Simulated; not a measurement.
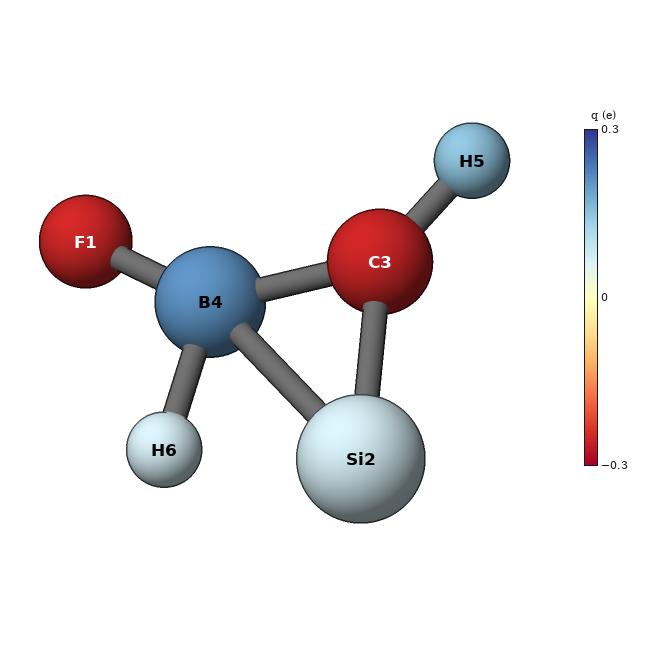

Atoms are coloured by their Mulliken charges. The geometry was computed by an optimisation with PBE0-D4/def2-TZVP. No frequency run is at hand to confirm it as a minimum. Method: RKS PBE0-D4/def2-TZVP.

Which atom carries the highest charge (most positive or least negative)?

Answer. B4 (0.21 e).

And the lowest?

Answer. F1, C3 (−0.25 e).

Give the Mulliken charges atom by atom.

```json
{"atom": "F1", "value (e)": "−0.25"}
{"atom": "Si2", "value (e)": "0.07"}
{"atom": "C3", "value (e)": "−0.25"}
{"atom": "B4", "value (e)": "0.21"}
{"atom": "H5", "value (e)": "0.15"}
{"atom": "H6", "value (e)": "0.07"}
```

Mulliken values depend strongly on the basis set and can even reverse the polarity of a bond.

The PBE0-D4/def2-TZVP run behind this (6 atoms in its input) needed 17 s of wall time on 2 threads of Arm Neoverse V2. The host was shared, so the time is rough. The program was a development build.
